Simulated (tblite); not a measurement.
## Run report: C2H6Br3GaS, geometry relaxation (part 1 of 2)

C2H6Br3GaS, computed with GFN2-xTB geometry optimisation, gas phase (tblite 0.8.0).

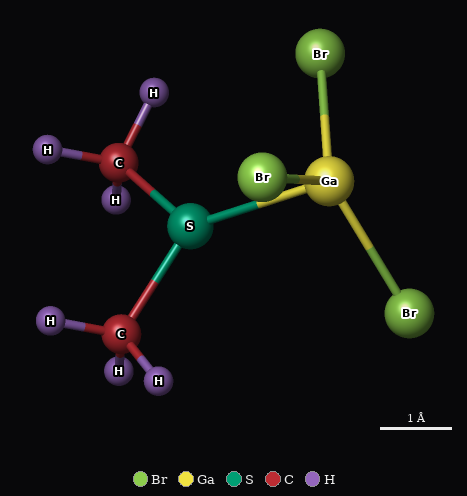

Figure 1. The structure as given in the input (ball-and-stick view, seen at a tilt). Sticks mark near contacts.

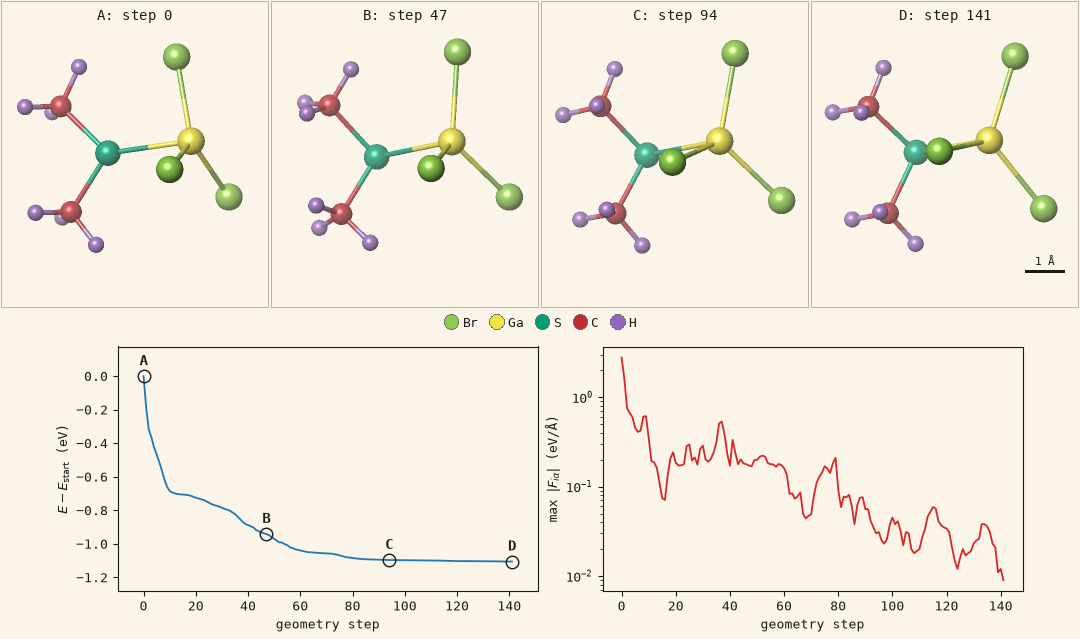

Figure 2. Frames of the relaxation (ball-and-stick view, seen at a tilt) above the curves, on which the letters mark them (steps are counted from 0).

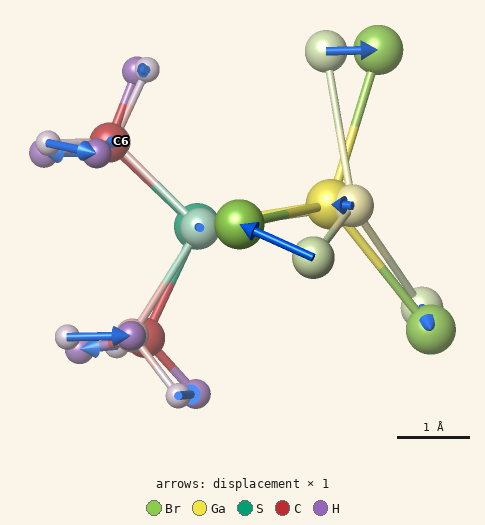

Figure 3. Start (faint) and end (solid) with the displacements as blue arrows, at true length (ball-and-stick view, seen at a tilt). The two geometries are laid on each other by the best rigid fit. The energy falls by 1.105 eV in 141 geometry steps. The largest force component goes from 2.8 to 0.009 eV/Å. The largest move after the best rigid fit is that of Br3, 1.17 Å. By element the largest moves are Br 1.17 Å, S 1.09 Å, H 0.99 Å, Ga 0.34 Å, C 0.29 Å. Distances before and after: Ga2–S5 2.350 → 2.653 Å, Ga2–Br3 2.234 → 2.328 Å, C6–H8 1.126 → 1.088 Å, Br1–Ga2 2.284 → 2.314 Å. Among the angles that change: Ga2–S5–C6 130.7° → 99.7°, Br4–Ga2–S5 82.9° → 100.1°, Br1–Ga2–S5 93.1° → 100.3°. (Atoms are counted from 1 in the order of the input.)

The input that produced these results follows, with the program's output.

### Input file
```
{"job": {"kind": "relax", "xc": "GFN2-xTB", "basis": "xTB"}, "charge": 0, "multiplicity": 1}
Br     0.207900    -2.259200     0.005700
Ga     0.001200     0.015300    -0.033000
Br    -2.033900     0.936300    -0.002200
Br     1.865100     1.326700    -0.062000
S      0.244700     0.125700    -2.367300
C      1.373500     1.103400    -3.392600
C     -0.658100    -0.720400    -3.693300
H      2.025500     1.689300    -2.686000
H      0.852900     1.803500    -4.034400
H      2.025400     0.459700    -3.990900
H      0.001400    -1.363700    -4.293400
H     -1.409200    -1.376400    -3.190400
H     -1.199600    -0.015400    -4.320200
```

The first line tells a small driver script what to run in tblite; the rest is the geometry in Å.

Command:
```bash
OMP_NUM_THREADS=1 python <driver script> task.json out
```

### The program's output
```
step      E/eV     max force
  0    -658.55192    2.779
  1    -658.74165    1.620
  2    -658.87055    0.778
  3    -658.91612    0.672
  4    -658.97544    0.600
  5    -659.02016    0.499
  6    -659.06381    0.481
  7    -659.11422    0.469
  8    -659.16901    0.610
  9    -659.21170    0.618
 10    -659.23615    0.355
 11    -659.24582    0.202
 12    -659.25071    0.187
 13    -659.25445    0.170
 14    -659.25635    0.121
 15    -659.25743    0.077
 16    -659.25858    0.093
 17    -659.26070    0.153
 18    -659.26454    0.230
 19    -659.27042    0.263
 20    -659.27656    0.241
 21    -659.28094    0.195
 22    -659.28474    0.222
 23    -659.29022    0.295
 24    -659.29773    0.406
 25    -659.30571    0.404
 26    -659.31449    0.245
 27    -659.32051    0.225
 28    -659.32449    0.197
 29    -659.33021    0.323
 30    -659.33683    0.351
 31    -659.34226    0.274
 32    -659.34793    0.269
 33    -659.35369    0.239
 34    -659.36373    0.353
 35    -659.37395    0.388
 36    -659.38941    0.526
 37    -659.40487    0.544
 38    -659.42137    0.387
 39    -659.43351    0.256
 40    -659.43941    0.247
 41    -659.44704    0.333
 42    -659.45251    0.240
 43    -659.46890    0.226
 44    -659.47584    0.215
 45    -659.48411    0.192
 46    -659.48813    0.187
 47    -659.49279    0.190
 48    -659.49976    0.224
 49    -659.51057    0.259
 50    -659.52205    0.281
 51    -659.53307    0.235
 52    -659.54251    0.261
 53    -659.54404    0.301
 54    -659.55322    0.271
 55    -659.55876    0.237
 56    -659.57219    0.213
 57    -659.57637    0.181
 58    -659.58359    0.200
 59    -659.58727    0.200
 60    -659.59082    0.168
 61    -659.59457    0.146
 62    -659.59838    0.116
 63    -659.60083    0.101
 64    -659.60226    0.094
 65    -659.60340    0.090
 66    -659.60467    0.088
 67    -659.60592    0.060
 68    -659.60676    0.055
 69    -659.60722    0.057
 70    -659.60783    0.058
 71    -659.60876    0.089
 72    -659.61029    0.135
 73    -659.61261    0.172
 74    -659.61582    0.167
 75    -659.61984    0.199
 76    -659.62449    0.207
 77    -659.62896    0.185
 78    -659.63212    0.206
 79    -659.63338    0.232
 80    -659.63650    0.093
 81    -659.63770    0.078
 82    -659.63991    0.087
 83    -659.64119    0.101
 84    -659.64262    0.103
 85    -659.64338    0.080
 86    -659.64394    0.053
 87    -659.64443    0.064
 88    -659.64497    0.077
 89    -659.64571    0.076
 90    -659.64658    0.059
 91    -659.64730    0.059
 92    -659.64768    0.042
 93    -659.64786    0.041
 94    -659.64799    0.035
 95    -659.64814    0.032
 96    -659.64828    0.026
 97    -659.64839    0.026
 98    -659.64851    0.030
 99    -659.64866    0.041
100    -659.64886    0.051
101    -659.64915    0.048
102    -659.64949    0.055
103    -659.64980    0.041
104    -659.65004    0.034
105    -659.65022    0.037
106    -659.65038    0.034
107    -659.65053    0.027
108    -659.65063    0.022
109    -659.65069    0.021
110    -659.65075    0.022
111    -659.65084    0.033
112    -659.65100    0.041
113    -659.65131    0.051
114    -659.65182    0.063
115    -659.65248    0.071
116    -659.65307    0.060
117    -659.65348    0.052
118    -659.65374    0.050
119    -659.65400    0.040
120    -659.65428    0.039
121    -659.65451    0.033
122    -659.65465    0.026
123    -659.65471    0.018
124    -659.65474    0.013
125    -659.65477    0.018
126    -659.65482    0.024
127    -659.65490    0.024
128    -659.65497    0.021
129    -659.65504    0.021
130    -659.65510    0.025
131    -659.65517    0.028
132    -659.65528    0.028
133    -659.65544    0.042
134    -659.65571    0.042
135    -659.65606    0.044
136    -659.65643    0.036
137    -659.65678    0.030
138    -659.65698    0.029
139    -659.65703    0.012
140    -659.65706    0.014
141    -659.65707    0.010
```

### Trajectory as extended XYZ (Å, eV, eV/Å), 17 of the 142 frames kept, from step=0 to step=141
```
13
Properties=species:S:1:pos:R:3:forces:R:3 step=0 energy=-658.55192
Br    0.2079   -2.2592    0.0057   -0.0200  -0.4080   0.4110
Ga    0.0012    0.0153   -0.0330    0.3760  -0.3690   0.6950
Br   -2.0339    0.9363   -0.0022   -1.0050   0.4030   0.4560
Br    1.8651    1.3267   -0.0620    0.5290   0.3800   0.9260
S     0.2447    0.1257   -2.3673    0.2280  -0.0150  -2.7700
C     1.3735    1.1034   -3.3926    1.2410   0.7050   0.5210
C    -0.6581   -0.7204   -3.6933   -0.7780  -0.9620   0.2220
H     2.0255    1.6893   -2.6860   -0.6050  -0.5160  -0.7750
H     0.8529    1.8035   -4.0344   -0.2900  -0.0760   0.0380
H     2.0254    0.4597   -3.9909   -0.2910  -0.0430   0.1920
H     0.0014   -1.3637   -4.2934   -0.0890   0.3860   0.3110
H    -1.4092   -1.3764   -3.1904    0.5180   0.4290  -0.3100
H    -1.1996   -0.0154   -4.3202    0.1860   0.0840   0.0850
13
Properties=species:S:1:pos:R:3:forces:R:3 step=9 energy=-659.21170
Br    0.1838   -2.3031    0.2293   -0.0320   0.3910   0.0680
Ga    0.0144    0.0293    0.1163    0.1740  -0.1510   0.0430
Br   -2.1048    0.9453    0.2273    0.1050  -0.0340   0.0810
Br    1.9084    1.3581    0.4235   -0.3030  -0.2030   0.0440
S     0.2925    0.1090   -2.5677    0.0730   0.0090  -0.6140
C     1.4425    1.1505   -3.5317   -0.0990  -0.0610  -0.0910
C    -0.7136   -0.7695   -3.8136    0.0640   0.0520  -0.0890
H     2.0194    1.6878   -2.7884    0.1010   0.0890   0.0500
H     0.8837    1.8618   -4.1474    0.1010  -0.2960   0.1040
H     2.1082    0.5126   -4.1206   -0.2780   0.1440   0.0810
H    -0.0648   -1.4170   -4.4097   -0.1120   0.2040   0.1300
H    -1.4051   -1.3748   -3.2337   -0.0410  -0.0250  -0.0500
H    -1.2677   -0.0652   -4.4437    0.2470  -0.1190   0.2410
13
Properties=species:S:1:pos:R:3:forces:R:3 step=18 energy=-659.26454
Br    0.1779   -2.2581    0.3123   -0.0080   0.0140   0.0080
Ga    0.0067    0.0285    0.1288    0.1460  -0.1190   0.0270
Br   -2.0745    0.9412    0.3081   -0.2060   0.1000   0.0190
Br    1.8510    1.3243    0.5521    0.0210   0.0250  -0.0010
S     0.3278    0.0793   -2.6060    0.0890  -0.0510  -0.1740
C     1.4437    1.1528   -3.5673   -0.1260  -0.0970  -0.0170
C    -0.7053   -0.7737   -3.8402    0.0760   0.1020   0.0320
H     2.0273    1.6979   -2.8323    0.0410   0.0420  -0.0010
H     0.8683    1.8411   -4.1821   -0.0140  -0.0810   0.0590
H     2.0926    0.5243   -4.1719   -0.0450   0.0280   0.0040
H    -0.0723   -1.4140   -4.4502   -0.0230   0.0820   0.0180
H    -1.4061   -1.3774   -3.2709   -0.0200  -0.0130  -0.0120
H    -1.2403   -0.0414   -4.4406    0.0700  -0.0310   0.0380
13
Properties=species:S:1:pos:R:3:forces:R:3 step=26 energy=-659.31449
Br    0.1651   -2.2558    0.3846   -0.0490  -0.0300   0.0080
Ga   -0.0328    0.0222    0.1590   -0.1760   0.1640  -0.0460
Br   -2.1290    1.0020    0.3628    0.1740  -0.1010  -0.0610
Br    1.8117    1.3251    0.5910    0.0300   0.0410   0.0090
S     0.5071   -0.1057   -2.5747   -0.0240   0.0220  -0.1300
C     1.4105    1.1070   -3.5856   -0.0090  -0.0440  -0.0400
C    -0.6464   -0.7364   -3.8306    0.0460  -0.0140  -0.0560
H     2.0276    1.7122   -2.9278   -0.0180  -0.0420   0.0080
H     0.7169    1.7296   -4.1460   -0.0330  -0.0090   0.1430
H     2.0286    0.5283   -4.2676    0.0730   0.0900   0.0050
H    -0.0439   -1.3256   -4.5153   -0.0960  -0.1440  -0.0350
H    -1.3920   -1.3512   -3.3348    0.0680  -0.0210  -0.0020
H    -1.1265    0.0731   -4.3751    0.0140   0.0870   0.1960
13
Properties=species:S:1:pos:R:3:forces:R:3 step=35 energy=-659.37395
Br    0.0830   -2.2176    0.3547    0.0190  -0.1270   0.0800
Ga   -0.0080    0.0616    0.1167   -0.3070   0.1270  -0.2010
Br   -2.1420    0.9902    0.2481    0.2460  -0.0480  -0.0630
Br    1.8293    1.3779    0.5145    0.0530   0.0600   0.0510
S     0.6251   -0.2403   -2.6023    0.1440  -0.0920  -0.3130
C     1.4233    1.0899   -3.5592   -0.0960   0.0060   0.1000
C    -0.6273   -0.7633   -3.8155   -0.0770   0.0550   0.0190
H     2.0176    1.6794   -2.8680    0.0460   0.0040   0.0140
H     0.6476    1.7044   -4.0082    0.0590   0.0290  -0.0010
H     2.0620    0.6437   -4.3201   -0.0990   0.0010   0.1010
H    -0.1507   -1.3555   -4.5981    0.0070   0.1260   0.1570
H    -1.3594   -1.3693   -3.2900   -0.0070  -0.0250   0.0100
H    -1.1035    0.1235   -4.2326    0.0120  -0.1150   0.0450
13
Properties=species:S:1:pos:R:3:forces:R:3 step=44 energy=-659.47584
Br   -0.0194   -2.1684    0.3276    0.0790  -0.1190   0.0820
Ga    0.0519    0.0695   -0.2396   -0.2010  -0.0240   0.0510
Br   -2.0726    1.0135   -0.1030    0.1120   0.0470  -0.1770
Br    1.8149    1.4557    0.3130    0.0610   0.0220   0.0660
S     0.8380   -0.4651   -2.7223   -0.0920   0.0740  -0.1110
C     1.4347    1.0928   -3.4474   -0.0970  -0.0010  -0.0090
C    -0.6425   -0.8083   -3.7250   -0.0830   0.1300  -0.0130
H     2.0211    1.5969   -2.6876    0.1440   0.0560   0.0820
H     0.6032    1.7288   -3.7402   -0.0420  -0.0740  -0.0010
H     2.0635    0.8551   -4.2979   -0.0050  -0.0130  -0.0720
H    -0.3331   -1.3334   -4.6256   -0.0060   0.0460   0.0390
H    -1.3115   -1.4361   -3.1406    0.0490  -0.0720   0.0340
H    -1.1514    0.1237   -3.9714    0.0800  -0.0700   0.0280
```

The GFN2-xTB geometry optimisation behind this (13 atoms in its input) took 2.5 s of wall time on one thread of Arm Neoverse V1. The host was shared with other jobs.
